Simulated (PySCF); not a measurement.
## NMR shielding calculation of C3H7BrSi2

System: C3H7BrSi2, SMILES C#CC[SiH2][SiH2]Br.
Method: GIAO wB97X-D/pcSseg-1 NMR shielding, non-relativistic, IEF-PCM acetonitrile (PySCF 2.14.0).

The geometry comes from this level: GFN2-xTB. Figures and captions count atoms from 1; the log counts them from 0 in places.

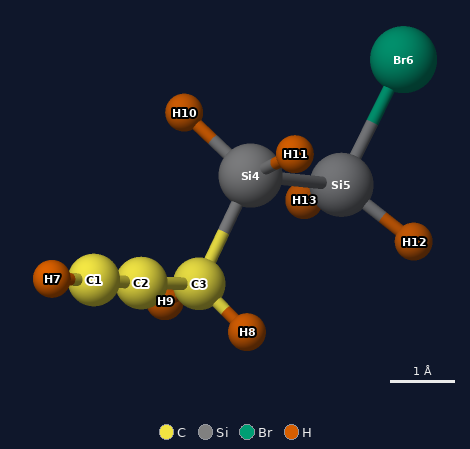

*The structure as given in the input (ball-and-stick view, seen at a tilt; atoms are numbered from 1 in the order of the input).*

Bond lengths as drawn: Br–Si 2.23 Å, C–C 1.20 to 1.44 Å, C–H 1.05 to 1.09 Å, C–Si 1.91 Å, H–Si 1.46 to 1.47 Å and Si–Si 2.31 Å.

## Summary

| quantity | value |
| --- | --- |
| outcome | converged |
| total energy | −3271.357769 hartree |
| HOMO | −9.30 eV |
| LUMO | 1.02 eV |
| dipole moment | 2.60 D |
| isotropic shielding, C | 98.1 to 189.6 ppm |
| isotropic shielding, Si | 387.5 to 411.7 ppm |
| isotropic shielding, Br | 2917.4 ppm |
| isotropic shielding, H | 26.6 to 30.1 ppm |
| hardware | 1 CPU thread, shared host |
| wall time | 28 s |
| peak memory | 1 GiB |

## Notes

Spin–orbit coupling is left out, which matters for the heavy atoms.

## The input
```
{"job": {"xc": "wB97X-D", "basis": "pcSseg-1", "solvent": "acetonitrile", "kind": "nmr", "pop": false}, "charge": 0, "multiplicity": 1}
C      3.368571     0.241880    -0.264219
C      2.282513    -0.180822     0.008707
C      0.956483    -0.649319     0.317969
Si    -0.348767     0.619281    -0.266087
Si    -2.424167    -0.242580     0.283302
Br    -3.990449     1.204581    -0.382726
H      4.329998     0.591733    -0.493491
H      0.798419    -1.614773    -0.169856
H      0.879248    -0.810898     1.396432
H     -0.090280     1.901927     0.399228
H     -0.199084     0.817996    -1.712740
H     -2.836401    -1.477143    -0.383234
H     -2.730471    -0.401377     1.704315
```

The first line tells a small driver script what to run in PySCF; the rest is the geometry in Å.

Run as:
```bash
OMP_NUM_THREADS=1 python <driver script> task.json out
```

## What the program printed
```
coarse grid: 53000 points
cycle   1  E = -3271.3095578789  dE = -6.809e-01  |g| = 7.346e-01  |ddm| = 3.509e+00
cycle   2  E = -3271.3435251315  dE = -3.397e-02  |g| = 3.237e-01  |ddm| = 6.957e-01
cycle   3  E = -3271.3565807485  dE = -1.306e-02  |g| = 7.110e-02  |ddm| = 2.681e-01
cycle   4  E = -3271.3573898066  dE = -8.091e-04  |g| = 3.294e-02  |ddm| = 7.228e-02
cycle   5  E = -3271.3576462191  dE = -2.564e-04  |g| = 5.061e-03  |ddm| = 2.399e-02
cycle   6  E = -3271.3576560286  dE = -9.810e-06  |g| = 1.066e-03  |ddm| = 1.272e-02
final grid: 108160 points
cycle   7  E = -3271.3577687735  dE = -1.384e-06  |g| = 1.385e-03  |ddm| = 4.469e-03
cycle   8  E = -3271.3577688806  dE = -1.071e-07  |g| = 1.150e-03  |ddm| = 1.872e-03
cycle   9  E = -3271.3577690064  dE = -1.257e-07  |g| = 8.181e-05  |ddm| = 7.166e-04
cycle  10  E = -3271.3577690081  dE = -1.680e-09  |g| = 6.228e-05  |ddm| = 1.755e-04
cycle  11  E = -3271.3577690091  dE = -1.067e-09  |g| = 1.428e-05  |ddm| = 9.135e-05
cycle  12  E = -3271.3577690092  dE = -7.913e-11  |g| = 2.338e-06  |ddm| = 3.398e-05
```

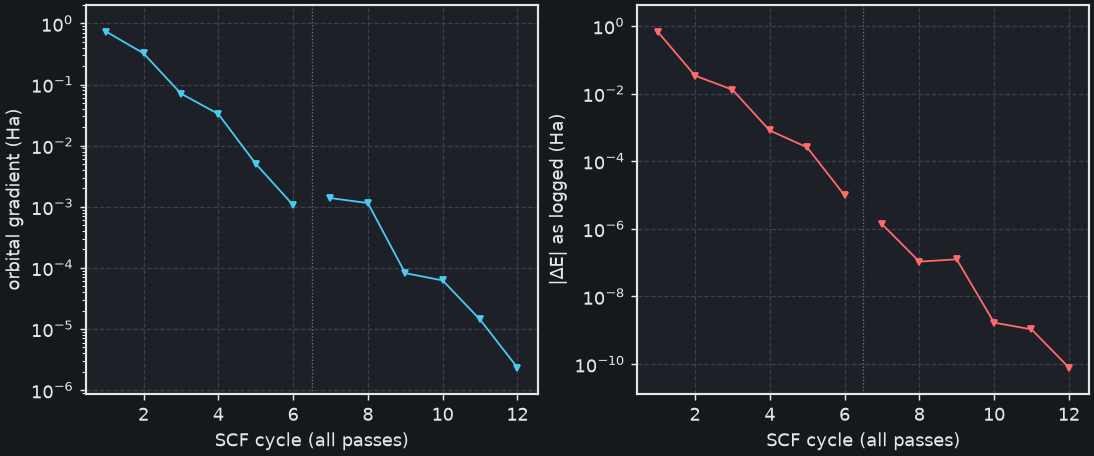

*Convergence of the self-consistent field: orbital gradient and size of the energy change against the SCF cycle. The dotted line marks the change from a coarse to the final integration grid.*

The first 6 cycles use a coarse grid, the final grid takes over at cycle 7, and the field converges after 12 cycles in all.

```
converged SCF energy = -3271.3577690092

GIAO shielding tensors (ppm)
atom      isotropic    diamagn.    paramagn.     s11        s22        s33       span
  0 C      112.691     256.357    -143.666     36.710     44.182    257.181    220.471
  1 C       98.080     260.793    -162.713     -6.857      3.454    297.642    304.498
  2 C      189.577     254.912     -65.335    179.312    183.784    205.634     26.322
  3 Si     411.663     879.632    -467.969    376.233    394.811    463.945     87.712
  4 Si     387.467     876.340    -488.873    341.633    377.569    443.197    101.564
  5 Br    2917.401    3124.057    -206.656   2831.375   2947.474   2973.354    141.979
  6 H       30.052      33.458      -3.406     24.539     24.644     40.973     16.434
  7 H       29.968      28.961       1.006     23.965     29.536     36.402     12.436
  8 H       29.969      28.838       1.131     23.966     29.537     36.405     12.439
  9 H       27.667      29.115      -1.448     23.856     27.392     31.753      7.897
 10 H       27.667      29.148      -1.481     23.854     27.395     31.751      7.897
 11 H       26.572      27.595      -1.023     21.450     25.888     32.379     10.930
 12 H       26.572      27.565      -0.993     21.449     25.887     32.379     10.929
```

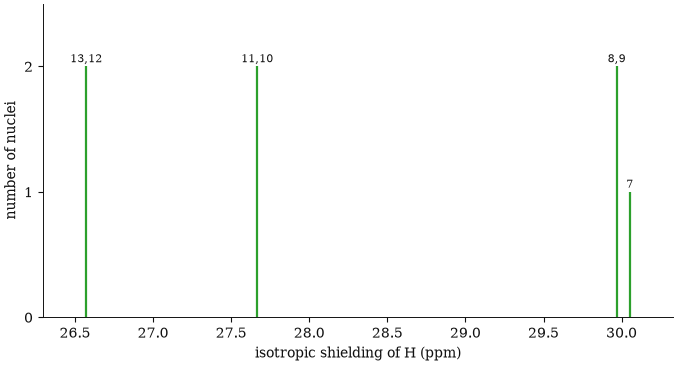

*Isotropic shieldings of the hydrogen nuclei in this fixed geometry, labelled by atom number; shielding grows to the right, so chemical shift grows to the left.*

The least shielded is H13 (26.6 ppm), the most shielded H7 (30.1 ppm).

Hardware: one thread of Arm Neoverse V1. The machine was shared with other jobs.
